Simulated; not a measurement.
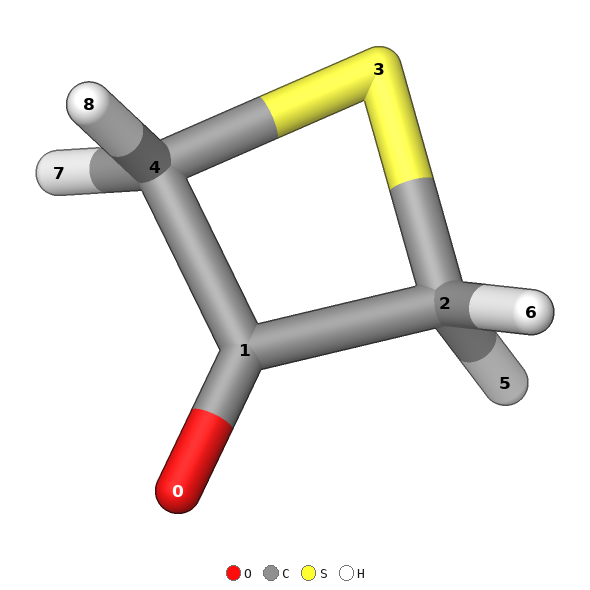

Starting geometry of the run. Atoms are numbered from 0, in the order of the input.

Input file:

```yaml
crystal:
  periodic: [false, false, false]
  atoms:
    - {symbol: O, position_ang: [0.888326, -1.635564, 0.583139]}
    - {symbol: C, position_ang: [0.350033, -0.635374, 0.225418]}
    - {symbol: C, position_ang: [0.892005, 0.525735, -0.594467]}
    - {symbol: S, position_ang: [-0.736646, 1.354959, -0.515556]}
    - {symbol: C, position_ang: [-1.076444, -0.158771, 0.453721]}
    - {symbol: H, position_ang: [1.209638, 0.237784, -1.598623]}
    - {symbol: H, position_ang: [1.700048, 1.065168, -0.096358]}
    - {symbol: H, position_ang: [-1.829971, -0.819213, 0.019961]}
    - {symbol: H, position_ang: [-1.308489, 0.018976, 1.505668]}
basis:
  gaussian: {orbitals: "6-31G*"}
hamiltonian: {xc: {name: r2SCAN}, dispersion: d3bjatm}
md: {timestep: 1 fs, n_steps: 50, ensemble: nvt_nose_hoover, temperature: 500, initial_velocities: maxwell_boltzmann, seed: 36}
```

Command:

```sh
dft run in.yaml --threads 2 --pin off --events-out ev --progress --plain --max-ram 4352MiB
```

Result (its end):

```
mean field -16053.21291520 eV, -589.9446933752 hartree, gradient 2.4e-5 eV, S^2 0.000000; 0 other end points of the search recorded, 0 dependent functions left out
the calculation of the forces begins
reference -16053.21292160 eV, -589.9446936104 hartree; 23, 23 occupied and 64, 64 virtual orbitals, 1014 factors
1014 factors; their error is unknown
mean field -16053.21291520 eV, -589.9446933752 hartree, gradient 2.4e-5 eV, S^2 0.000000; 1 other end points of the search recorded, 0 dependent functions left out
the calculation of the forces begins
reference -16053.21292160 eV, -589.9446936104 hartree; 23, 23 occupied and 64, 64 virtual orbitals, 1014 factors
md step    50: t =    50.00 fs  T =   134.5 K  F+E_penalty+E_count = -16053.26678176 eV  E_kin = 0.121656 eV  conserved = -16053.17480448 eV  (48 SCF iters)
Total energy: -16053.26678816 eV, -589.9466731699 hartree
Atom 0 at     0.903379    -1.634502     0.587887 Å, force    -0.045157     0.229347     0.307662 eV/Å
Atom 1 at     0.355583    -0.611794     0.256598 Å, force    -0.194050    -1.068652    -0.541326 eV/Å
Atom 2 at     0.854817     0.511077    -0.596569 Å, force    -0.218330    -1.466405    -3.406918 eV/Å
Atom 3 at    -0.725116     1.356002    -0.504718 Å, force    -0.725440     1.539533     0.212945 eV/Å
Atom 4 at    -1.084924    -0.147854     0.421044 Å, force    -0.177698    -1.074272     1.265509 eV/Å
Atom 5 at     1.027462     0.159261    -1.721143 Å, force     0.231903     0.574548     2.307945 eV/Å
Atom 6 at     1.692336     0.972190    -0.177764 Å, force     1.708767     1.162686     0.407111 eV/Å
Atom 7 at    -1.735344    -0.809403    -0.168362 Å, force    -0.279447    -0.094372     0.545278 eV/Å
Atom 8 at    -1.340835    -0.105745     1.520744 Å, force    -0.300547     0.197587    -1.098206 eV/Å
Dipole moment:    -0.063082     0.099069    -0.068875 e Å
```

The run converged.

Cost: the run behind this (9 atoms in its input) took 2.4 min on 2 threads of Arm Neoverse V1. The host was shared, so the time is rough. The program was a development build.
